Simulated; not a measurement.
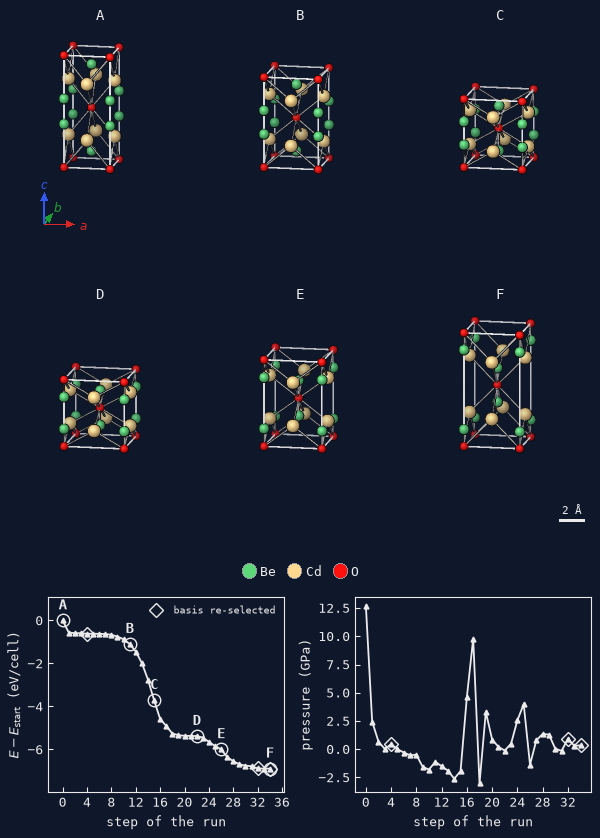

Frames of a relaxation of crystalline Be₂Cd₂O (a generated structure, set up in I4/mmm) (coarse preliminary run), marked on the history of the run. A ball-and-stick model of the conventional cell (2 times the calculation's cell), seen slightly off an axis. Lengths and directions refer to the drawn axes.

Level of theory: DFT PBE, scalar-relativistic, plane waves, PAW. Settings: plane-wave cutoff 420 eV; k-point mesh 6 × 6 × 6; occupations gaussian; smearing width 0.1 eV; collinear spin; cell and atoms relaxed; force threshold 0.04 eV/Å; at most 70 steps.

> What happens along the run?

The largest moves relative to the cell, 2.30 Å, are those of Be atoms. Cd and O stay in place. The drawn cell changes as follows: a = b 3.899 → 4.722 Å (+21.1 %), c 9.534 → 9.659 Å (+1.3 %); the volume changes by +48.6 %. Some distances before and after: Be–O 3.693 → 1.444 Å, Cd–Cd 2.757 → 3.339 Å, Cd–O 3.079 → 3.377 Å, Be–Cd 2.348 → 2.553 Å. New near contacts form: Be–O (3.69 → 1.44 Å). The space group stays I4/mmm (No. 139). Over 31 accepted moves (34 points after the start) the energy falls by 6.890 eV per cell of the calculation. Largest force component: 1.9 eV/Å at the start, 0.025 eV/Å at the end. Pressure: 12.71 GPa at the start and 0.33 GPa at the end. At 3 points the geometry stayed and the basis and grid were re-selected for the new cell (energy shift of 0.102 eV per cell of the calculation at most each time). The program noted that the starting moments weren't kept. Energy changes below include the shifts from bases selected anew. From step 0 to 11: Be atoms move most (0.14 Å), volume +11.9 %, energy −1.095 eV per cell of the calculation. From step 11 to 15: Be atoms move most (0.23 Å), volume −12.6 %, energy −2.609 eV per cell of the calculation. From step 15 to 22: Be atoms move most (0.39 Å), volume +4.3 %, energy −1.670 eV per cell of the calculation. From step 22 to 26: Be atoms move most (0.42 Å), volume +20.2 %, energy −0.616 eV per cell of the calculation. From step 26 to 34: Be atoms move most (0.53 Å), volume +21.2 %, energy −0.900 eV per cell of the calculation.

The PBE cell relaxation behind this (5 atoms in its input) took 6.9 min of wall time on one thread of AMD EPYC 7R43 (Zen 3), with a peak memory of 0.53 GiB. Command: `dft run input.yaml --threads 1 --pin off --max-ram 2560MiB --backend cpu --events-out ev --progress --plain --runs-dir out`. The host was shared, and the program was a development build.
